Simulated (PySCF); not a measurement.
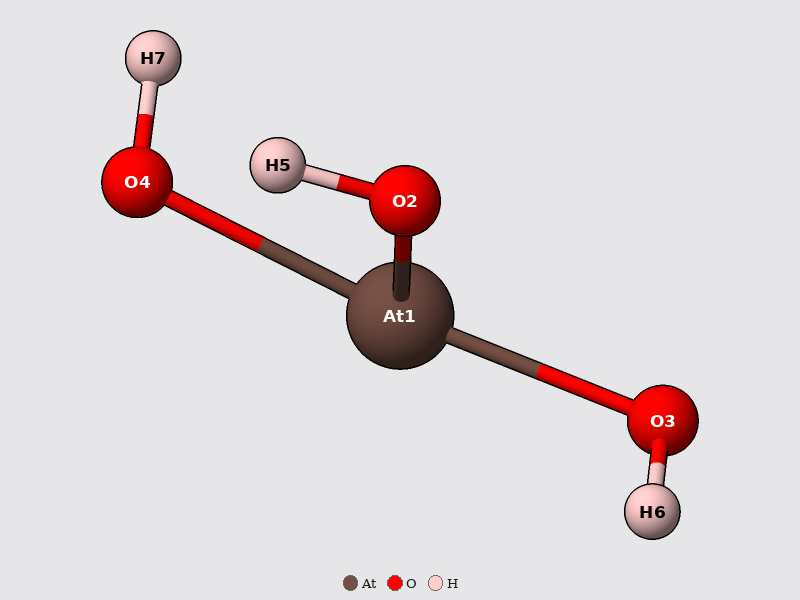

Harmonic vibrations computed with RKS-based PBE0, At def2-SVP with ECP60, O def2-SVP, H def2-SVP; scalar-relativistic core potentials; density fitting (PySCF 2.14.0) at a stationary point of the same level.

> Is this a minimum or a saddle point?

A minimum: no imaginary frequency, and the lowest mode lies at 139 cm⁻¹.

> How many vibrational modes are there, and where do they lie?

15 modes: 139, 166, 194, 314, 351, 501, 512, 546, 562, 866, 916, 1106, 3733, 3846, 3848 cm⁻¹.

Run time: the PySCF run behind this (7 atoms in its input) took 97 s (wall time) on 2 threads of AMD EPYC 9R45 (Zen 5). The host was shared with other jobs, which can slow a run.
